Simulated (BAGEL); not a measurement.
# Si2H3BrO (SMILES [SiH3]O[Si]Br), run twice

Aim: the excited states of Si2H3BrO at CIS/ANO-RCC-VDZP (DKH2, density fitting with svp-jkfit).

The results are computed with BAGEL 1.2.2.

3 further runs of the same task are left out: 2 that didn't finish, 1 set aside as unsound or not needed.

**1. The system as given**

The species is Si2H3BrO (7 atoms), meant as a singlet with charge 0. As SMILES, `[SiH3]O[Si]Br`. The shape is that of a PBE0-D4/def2-TZVP optimisation. This is one conformer, not always the lowest.

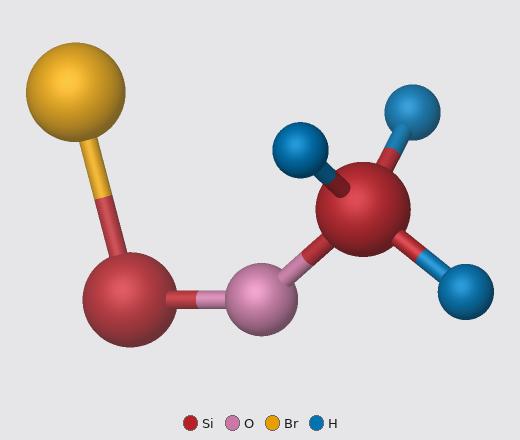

The structure, seen from a chosen angle (silicon red, oxygen pink, bromine amber, hydrogen blue).

**2. Try one**

The input, job.json:

```json
{ "bagel": [

{
  "title": "molecule",
  "basis": "ano-rcc-vdzp.json",
  "df_basis": "svp",
  "dkh": true,
  "geometry": [
    { "atom": "Si", "xyz": [  0.44824304,  1.70472194,  0.05310130 ] },
    { "atom": "O", "xyz": [  1.45376631, -1.17125225,  0.82562134 ] },
    { "atom": "Si", "xyz": [  0.75324483, -4.16249973,  0.73623730 ] },
    { "atom": "Br", "xyz": [ -3.10349721, -4.10675281, -1.23682575 ] },
    { "atom": "H", "xyz": [  0.08220309,  1.85741181, -2.71856000 ] },
    { "atom": "H", "xyz": [ -1.95189811,  2.24650642,  1.38932665 ] },
    { "atom": "H", "xyz": [  2.43358930,  3.50336326,  0.86473867 ] }
  ]
},
{
  "title": "hf"
},
{
  "title": "cis",
  "nstate": 2
}

]}
```

The basis set ANO-RCC-VDZP is read from a file made from the Basis Set Exchange's data (not shown).

On the command line:

```sh
$ BAGEL_NUM_THREADS=1 BAGEL job.json > job.out
```

Standard output:

```text
* using 1 threads per process

  ===============================================================
  ===============================================================

  *** Geometry ***

  { "atom" : "Si", "xyz" : [      0.448243,      1.704722,      0.053101 ] },
  { "atom" : "O", "xyz" : [      1.453766,     -1.171252,      0.825621 ] },
  { "atom" : "Si", "xyz" : [      0.753245,     -4.162500,      0.736237 ] },
  { "atom" : "Br", "xyz" : [     -3.103497,     -4.106753,     -1.236826 ] },
  { "atom" : "H", "xyz" : [      0.082203,      1.857412,     -2.718560 ] },
  { "atom" : "H", "xyz" : [     -1.951898,      2.246506,      1.389327 ] },
  { "atom" : "H", "xyz" : [      2.433589,      3.503363,      0.864739 ] },

  Number of auxiliary basis functions:       97

  Since a DF basis is specified, we compute 2- and 3-index integrals:
    o Being stored without compression. Storage requirement is 0.007 GB

  Number of basis functions:       92
  Number of electrons      :       74

    * METHOD: MOLECULE                             0.10

  *** RHF ***

  === Nuclear Repulsion ===
   377.3988219467

      * DIIS with orbital gradients will be used.

  === RHF iteration (ano-rcc-vdzp.json) ===
      0      -3246.16829584          0.01798368           0.01
      1      -3246.29311765          0.01393786           0.01
      2      -3246.39004776          0.00137164           0.01
      3      -3246.39278001          0.00046656           0.01
      4      -3246.39308202          0.00014547           0.01
      5      -3246.39313730          0.00003902           0.01
      6      -3246.39314139          0.00001138           0.01
      7      -3246.39314166          0.00000423           0.01
      8      -3246.39314169          0.00000180           0.01
      9      -3246.39314169          0.00000046           0.01
     10      -3246.39314169          0.00000017           0.01
     11      -3246.39314169          0.00000007           0.01
     12      -3246.39314169          0.00000003           0.01
     13      -3246.39314169          0.00000001           0.01
    * SCF iteration converged.

    * Permanent dipole moment:
           (   -0.449221,    -0.577024,    -0.176659) a.u.

    * METHOD: HF                                   0.71

  === CIS iteration ===

        0     0     0.18195479     0.00195911      0.01
        0     1     0.25954793     0.00129546      0.00

        1     0     0.16975601     0.00058340      0.01
        1     1     0.25008625     0.00028232      0.00

        2     0     0.16906452     0.00013118      0.01
        2     1     0.24969550     0.00011998      0.00

        3     0     0.16902183     0.00003346      0.01
        3     1     0.24961268     0.00008053      0.00

        4     0     0.16901921     0.00001285      0.01
        4     1     0.24959621     0.00002093      0.00

        5     0     0.16901908     0.00000252      0.01
        5     1     0.24959503     0.00000878      0.00

        6     0     0.16901907     0.00000063      0.01
        6     1     0.24959485     0.00000365      0.00

        7 *   0     0.16901907     0.00000062      0.00
        7     1     0.24959482     0.00000119      0.00

        8 *   0     0.16901907     0.00000062      0.00
        8     1     0.24959481     0.00000020      0.00

    * CIS converged

    * Permanent dipole moment: Transition 0 -> 0
           (   -0.331549,     0.058360,     0.650055) a.u.

    * Permanent dipole moment: Transition 0 -> 1
           (    0.003060,    -0.000087,    -0.005951) a.u.

    * METHOD: CIS                                  0.08

  ===============================================================
```

It took 1.2 s on 1 thread of Intel Xeon 6975P-C (Granite Rapids), shared host; peak memory 0.14 GiB.

**3. Diagnosis**

The program ended normally, but the settings are unsound, so its numbers aren't properties of the molecule.

What is wrong: the fitting set doesn't suit the orbital basis or method. To mend it: integral approximation svp-jkfit in place of svp.

**4. Second attempt**

The input, input.json:

```json
{ "bagel": [

{
  "title": "molecule",
  "basis": "ano-rcc-vdzp.json",
  "df_basis": "svp-jkfit",
  "angstrom": false,
  "dkh": true,
  "geometry": [
    { "atom": "Si", "xyz": [     0.44824304,     1.70472194,     0.05310130 ] },
    { "atom": "O", "xyz": [     1.45376631,    -1.17125225,     0.82562134 ] },
    { "atom": "Si", "xyz": [     0.75324483,    -4.16249973,     0.73623730 ] },
    { "atom": "Br", "xyz": [    -3.10349721,    -4.10675281,    -1.23682575 ] },
    { "atom": "H", "xyz": [     0.08220309,     1.85741181,    -2.71856000 ] },
    { "atom": "H", "xyz": [    -1.95189811,     2.24650642,     1.38932665 ] },
    { "atom": "H", "xyz": [     2.43358930,     3.50336326,     0.86473867 ] }
  ]
},

{ "title": "hf" },

{ "title": "cis", "nstate": 2 }

]}
```

The basis set ANO-RCC-VDZP is read from a file made from the Basis Set Exchange's data (not shown).

On the command line:

```sh
$ BAGEL_NUM_THREADS=1 BAGEL input.json > input.out
```

Standard output:

```text
* using 1 threads per process

  ===============================================================
  ===============================================================

  *** Geometry ***

  { "atom" : "Si", "xyz" : [      0.448243,      1.704722,      0.053101 ] },
  { "atom" : "O", "xyz" : [      1.453766,     -1.171252,      0.825621 ] },
  { "atom" : "Si", "xyz" : [      0.753245,     -4.162500,      0.736237 ] },
  { "atom" : "Br", "xyz" : [     -3.103497,     -4.106753,     -1.236826 ] },
  { "atom" : "H", "xyz" : [      0.082203,      1.857412,     -2.718560 ] },
  { "atom" : "H", "xyz" : [     -1.951898,      2.246506,      1.389327 ] },
  { "atom" : "H", "xyz" : [      2.433589,      3.503363,      0.864739 ] },

  Number of auxiliary basis functions:      653

  Since a DF basis is specified, we compute 2- and 3-index integrals:
    o Being stored without compression. Storage requirement is 0.044 GB

  Number of basis functions:       92
  Number of electrons      :       74

    * METHOD: MOLECULE                             0.75

  *** RHF ***

  === Nuclear Repulsion ===
   377.3988219467

      * DIIS with orbital gradients will be used.

  === RHF iteration (ano-rcc-vdzp.json) ===
      0      -3259.93335213          0.02008600           0.17
      1      -3260.04652429          0.01778323           0.13
      2      -3260.20426491          0.00146587           0.13
      3      -3260.20708693          0.00054024           0.13
      4      -3260.20746330          0.00013360           0.12
      5      -3260.20750527          0.00003497           0.13
      6      -3260.20750879          0.00001086           0.14
      7      -3260.20750909          0.00000412           0.12
      8      -3260.20750913          0.00000179           0.13
      9      -3260.20750913          0.00000040           0.14
     10      -3260.20750913          0.00000016           0.13
     11      -3260.20750913          0.00000007           0.12
     12      -3260.20750913          0.00000002           0.12
     13      -3260.20750914          0.00000001           0.13
    * SCF iteration converged.

    * Permanent dipole moment:
           (   -0.429355,    -0.410235,    -0.181658) a.u.

    * METHOD: HF                                   2.65

  === CIS iteration ===

        0     0     0.18390687     0.00188543      0.04
        0     1     0.25056415     0.00128644      0.00

        1     0     0.17176664     0.00053206      0.04
        1     1     0.24122443     0.00023892      0.00

        2     0     0.17119345     0.00011616      0.04
        2     1     0.24094430     0.00011158      0.00

        3     0     0.17115981     0.00002915      0.04
        3     1     0.24087362     0.00007085      0.00

        4     0     0.17115681     0.00001425      0.04
        4     1     0.24086217     0.00001298      0.00

        5     0     0.17115663     0.00000282      0.04
        5     1     0.24086176     0.00000511      0.00

        6     0     0.17115662     0.00000066      0.04
        6     1     0.24086170     0.00000220      0.00

        7 *   0     0.17115662     0.00000066      0.03
        7     1     0.24086169     0.00000096      0.00

    * CIS converged

    * Permanent dipole moment: Transition 0 -> 0
           (    0.277830,    -0.048809,    -0.544714) a.u.

    * Permanent dipole moment: Transition 0 -> 1
           (   -0.001989,    -0.000023,     0.003480) a.u.

    * METHOD: CIS                                  0.65

  ===============================================================
```

Run time: 4.5 s. Hardware: 1 thread of Intel Xeon 6975P-C (Granite Rapids), shared host; peak memory 0.22 GiB.

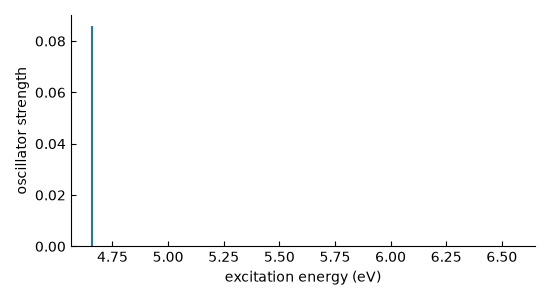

Vertical excitations as sticks.

The roots found:

| excited state | energy (eV) | strength |
| --- | --- | --- |
| 1 | 4.657 | 0.0859 |
| 2 | 6.554 | 0.0000 |

**5. Outcome**

Level: CIS/ANO-RCC-VDZP (DKH2, density fitting with svp-jkfit).

```
                         quantity           value
ground-state or mean-field energy  -3260.20751 Eh
         lowest excitation energy         4.66 eV
```

**Reading.** The first attempt's energy was +375.908 eV off this one. The brightest of the 2 transitions from the ground state lies at 4.66 eV (266 nm, f = 0.086).
